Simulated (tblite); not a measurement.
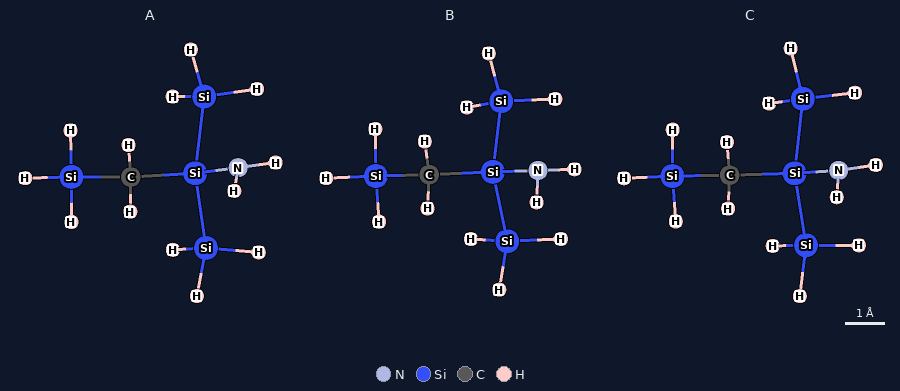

3 geometries from one relaxation of CH₁₃NSi₄, in shuffled order. The picture is a ball-and-stick view, seen at a tilt.

Level of theory: GFN2-xTB geometry optimisation, gas phase in tblite 0.8.0. 

Question: Order the frames from highest to lowest energy.

Answer: B, C, A. They are steps 0, 20, 64, at +9.13 kcal/mol, +0.74 kcal/mol relative to the last. The energy falls by 9.13 kcal/mol in 64 geometry steps. The atom that moves furthest after the best rigid fit is an H atom (0.36 Å). Largest moves by element: H 0.36 Å, Si 0.22 Å, N 0.14 Å, C 0.12 Å. Near-neighbour distances that change, for instance: C–Si 1.854 → 1.920 Å, C–Si 1.835 → 1.893 Å, Si–Si 2.355 → 2.323 Å, N–Si 1.713 → 1.744 Å. Bond angles that change, for instance: Si–Si–Si 102.0° → 116.1°, Si–N–H 111.2° → 119.3°, Si–N–H 111.5° → 119.3°. The run took 0.64 s on 1 thread of Arm Neoverse V1 (shared host).
